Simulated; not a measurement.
# honeycomb SnTe monolayer: electron bands

Honeycomb SnTe monolayer, with a = 4.118 Å in the plane. The bands below were calculated with the PBE functional (a plane-wave cutoff of 420 eV and 12 × 12 × 1 k-points). Zero is the top of the valence band.

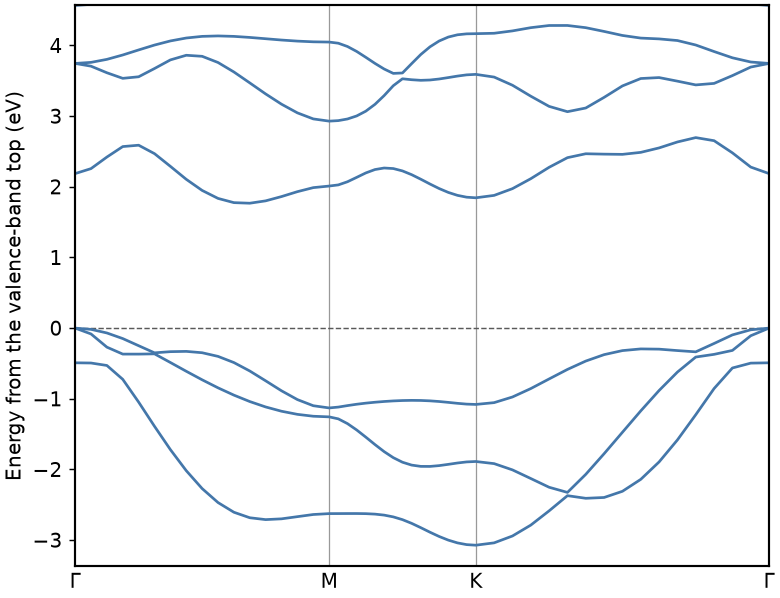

## Questions

1. Where on the path does the valence band peak?
2. Where does the lowest empty state lie?
3. Is the gap on this path direct, and how large is it?

## Answers

1. At Γ.
2. Between M and Γ (about 31 % of the way from M).
3. Indirect, 1.77 eV; the smallest vertical gap is 2.19 eV.

Gaps from PBE tend to fall short of measured ones, often by a third or more. Spin–orbit coupling is left out.

Run time: 13 s on 2 threads of Arm Neoverse V1, shared host (SCF, bands and DOS, PBE-D3(BJ), SnTe, 2 atoms, k-mesh 12×12×1, cutoff 420 eV).
